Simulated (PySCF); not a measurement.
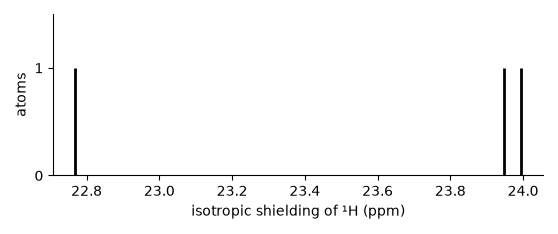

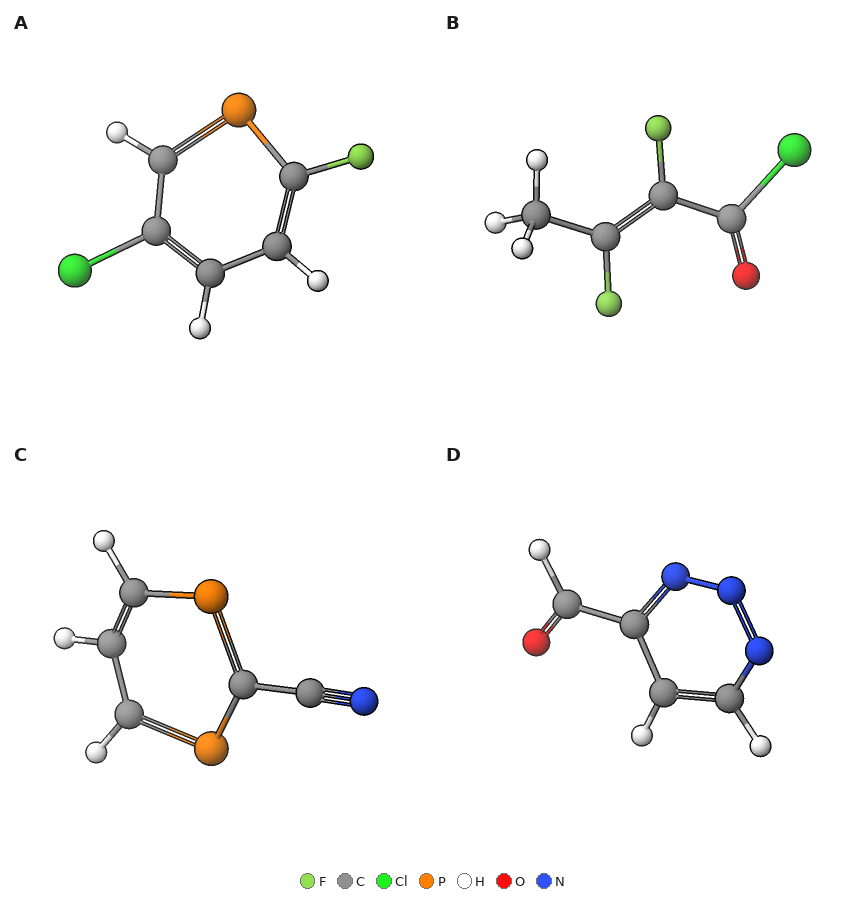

The sticks are computed shieldings of one of the molecules, for one fixed geometry (GFN2-xTB) with near-equal lines merged to their mean. Low shielding means a high chemical shift. Method: GIAO PBE0/pcSseg-1 NMR shielding, non-relativistic, gas phase (PySCF 2.14.0).

Question: Match the spectrum to a structure.

Answer: A, `Fc1ccc(Cl)cp1`. Its 3 H atoms give lines at 22.77, 23.95, 23.99 ppm.

The geometry is semi-empirical. Around P such bond lengths and angles can be off by a tenth of an ångström or more and by several degrees, and values that hang on the shape move with them.

Run times: 4 timed runs behind this (PBE0/pcSseg-1 NMR shielding; inputs of 11 atoms) needed 48 to 59 s of wall time each, on one thread (processor not recorded).
